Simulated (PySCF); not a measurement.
C4H9FOSi: excited-state calculation

System: C4H9FOSi, SMILES F[SiH]1CCOCC1.
Method: TDDFT B3LYP/def2-SVPD, vertical, gas phase, core orbitals frozen in the response (PySCF 2.14.0).

The geometry comes from this level: PBE0-D3(BJ)/def2-SVP. It belongs to a series of runs on one base structure; here: H on Si replaced by F.

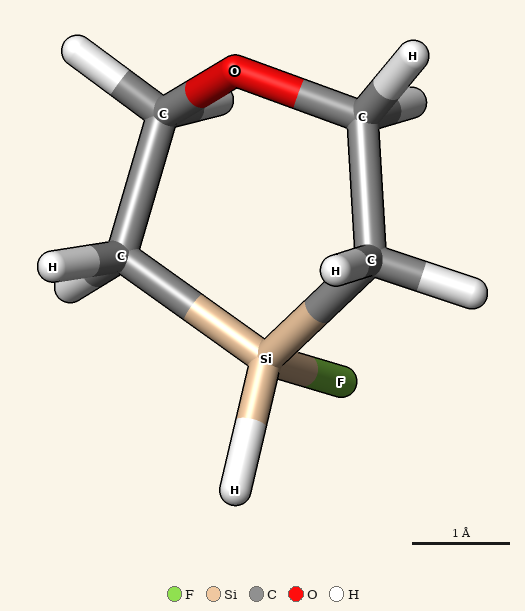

**Figure 1.** The structure (stick view, seen at a tilt). Bond lengths as drawn: C–C 1.53 Å, C–H 1.10 to 1.11 Å, C–O 1.40 Å, C–Si 1.87 Å, F–Si 1.64 Å and H–Si 1.49 Å.

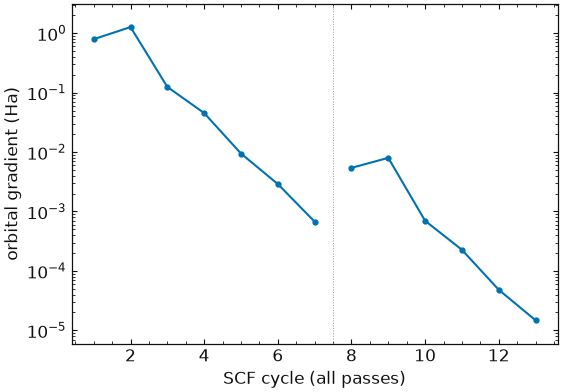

**Figure 2.** Convergence of the self-consistent field: orbital gradient against the SCF cycle. The dotted line marks the change from a coarse to the final integration grid. The first 7 cycles use a coarse grid, the final grid takes over at cycle 8, and the field converges after 13 cycles in all.

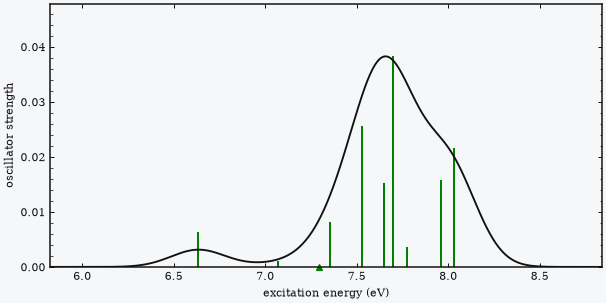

**Figure 3.** Computed excitations as sticks (degenerate states added up, dark ones marked on the axis), with a Gaussian envelope of 0.35 eV full width at half maximum, scaled to the tallest. Of the 10 states the lowest lies at 6.64 eV (f = 0.006); the strongest line is at 7.70 eV, or 161 nm (f = 0.038).

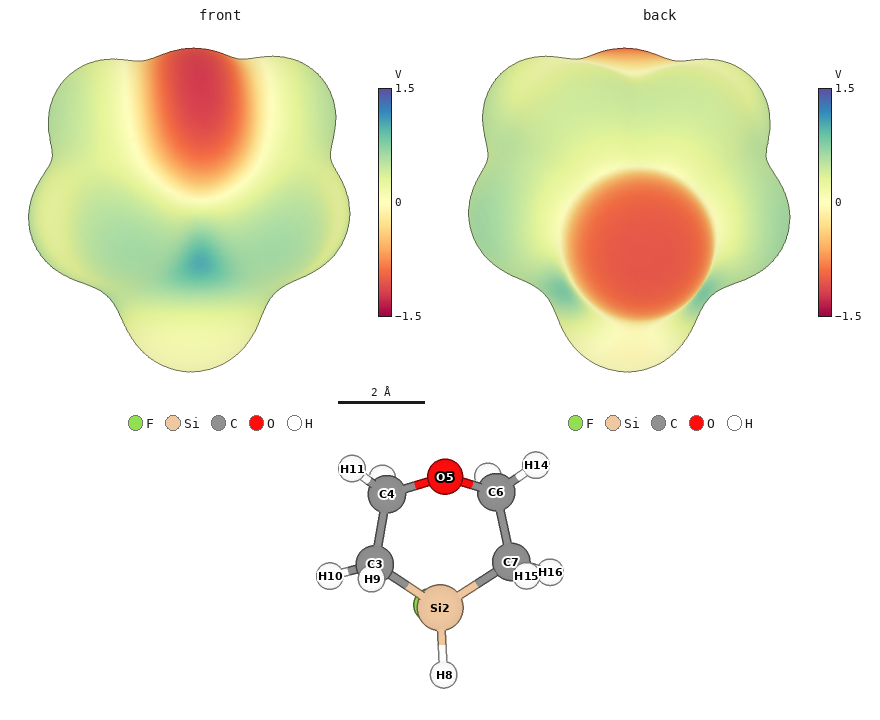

**Figure 4.** The electrostatic potential painted on the density surface at 0.001 e/bohr³, seen at a tilt and from behind; the colour scale runs from red (negative) to blue (positive). The bare structure is drawn below in the same view. Its dipole moment is 0.83 D.

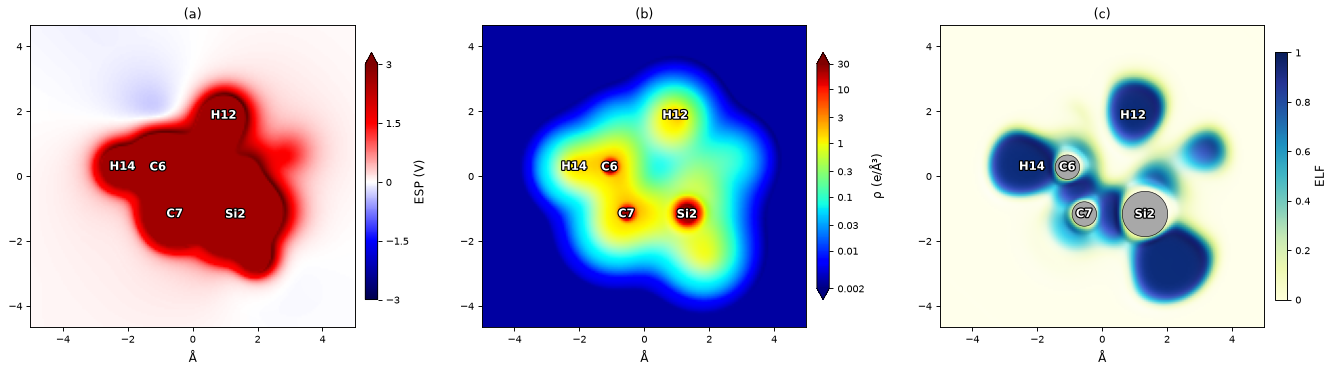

**Figure 5.** (a) electrostatic potential; (b) electron density; (c) electron localisation function on the plane of atoms Si2, C7 and C6. Grey discs, where drawn, cover atomic cores. Atoms in the plane: Si, C and H. C–C (1.53 Å): ρ is about 1.6 e/Å³ halfway; the ELF peaks at about 0.95 between the atoms (a shared electron pair).

The input that produced these results follows, with the program's output.

Input:
```
{"job": {"kind": "uv", "xc": "B3LYP", "basis": "def2-SVPD", "ip": true, "dynamic": true}, "charge": 0, "multiplicity": 1}
F      0.686515    -0.412777    -2.344500
Si     0.413540    -1.110142    -0.888483
C     -1.339298    -0.715172    -0.369809
C     -1.405500     0.711632     0.187959
O     -0.479787     0.950386     1.216221
C      0.854770     1.071009     0.797609
C      1.484079    -0.266932     0.391909
H      0.690825    -2.565110    -1.053169
H     -1.651777    -1.431017     0.410049
H     -2.037515    -0.831232    -1.215415
H     -2.398343     0.909896     0.620456
H     -1.257195     1.441266    -0.635103
H      0.926212     1.789918    -0.044826
H      1.401045     1.512034     1.645748
H      1.548935    -0.923119     1.277544
H      2.512523    -0.118343     0.023343
```

The first line tells a small driver script what to run in PySCF; the rest is the geometry in Å.

Launch command:
```bash
OMP_NUM_THREADS=1 python <driver script> task.json out
```

Output:
```
coarse grid: 13720 points
cycle   1  E = -621.9487991976  dE =  6.717e-01  |g| = 7.908e-01  |ddm| = 5.743e+00
cycle   2  E = -621.7760928480  dE =  1.727e-01  |g| = 1.267e+00  |ddm| = 2.165e+00
cycle   3  E = -622.0691023940  dE = -2.930e-01  |g| = 1.248e-01  |ddm| = 1.313e+00
cycle   4  E = -622.0719818601  dE = -2.879e-03  |g| = 4.530e-02  |ddm| = 1.968e-01
cycle   5  E = -622.0724617720  dE = -4.799e-04  |g| = 9.438e-03  |ddm| = 6.248e-02
cycle   6  E = -622.0724803258  dE = -1.855e-05  |g| = 2.898e-03  |ddm| = 2.026e-02
cycle   7  E = -622.0724821089  dE = -1.783e-06  |g| = 6.745e-04  |ddm| = 4.216e-03
final grid: 127920 points
cycle   8  E = -622.1703045739  dE = -4.172e-05  |g| = 5.422e-03  |ddm| = 1.233e-01
cycle   9  E = -622.1702973819  dE =  7.192e-06  |g| = 7.989e-03  |ddm| = 1.472e-02
cycle  10  E = -622.1703115980  dE = -1.422e-05  |g| = 6.971e-04  |ddm| = 8.226e-03
cycle  11  E = -622.1703116796  dE = -8.158e-08  |g| = 2.267e-04  |ddm| = 1.071e-03
cycle  12  E = -622.1703116898  dE = -1.025e-08  |g| = 4.816e-05  |ddm| = 3.581e-04
cycle  13  E = -622.1703116903  dE = -5.061e-10  |g| = 1.478e-05  |ddm| = 1.155e-04
converged SCF energy = -622.1703116903

Static polarisability (au): isotropic 74.648, principal 65.606 79.023 79.314

Singlet excitations
state   eV       nm        f      main configurations
  1   6.6352    186.9   0.00627   H->L 0.98
  2   7.0691    175.4   0.00112   H->L+1 0.98
  3   7.2957    169.9   0.00006   H-1->L 0.90
  4   7.3537    168.6   0.00818   H->L+2 0.97
  5   7.5300    164.7   0.02565   H->L+3 0.94
  6   7.6491    162.1   0.01525   H->L+4 0.86, H-1->L+1 0.12
  7   7.6963    161.1   0.03827   H-1->L+1 0.79, H->L+4 0.13
  8   7.7750    159.5   0.00368   H-2->L 0.90
  9   7.9585    155.8   0.01585   H->L+5 0.89
 10   8.0302    154.4   0.02167   H-1->L+2 0.85

Triplet excitations (Tamm-Dancoff, eV): 6.5188 6.9562 7.0762 7.2820
Vertical ionisation energy (delta-SCF) = 9.6072 eV
```

Results in brief:

| quantity | value |
| --- | --- |
| outcome | converged |
| total energy | −622.170312 hartree |
| HOMO | −7.37 eV |
| LUMO | 0.19 eV |
| dipole moment | 0.83 D |
| mean polarisability | 74.65 a.u. |
| vertical ionisation energy | 9.61 eV |
| lowest singlet excitation | 6.64 eV |
| hardware | 1 CPU thread, shared host |
| wall time | 6.9 min |
| peak memory | 0.88 GiB |

Hardware used: one thread of Arm Neoverse N1. The machine was shared with other jobs.
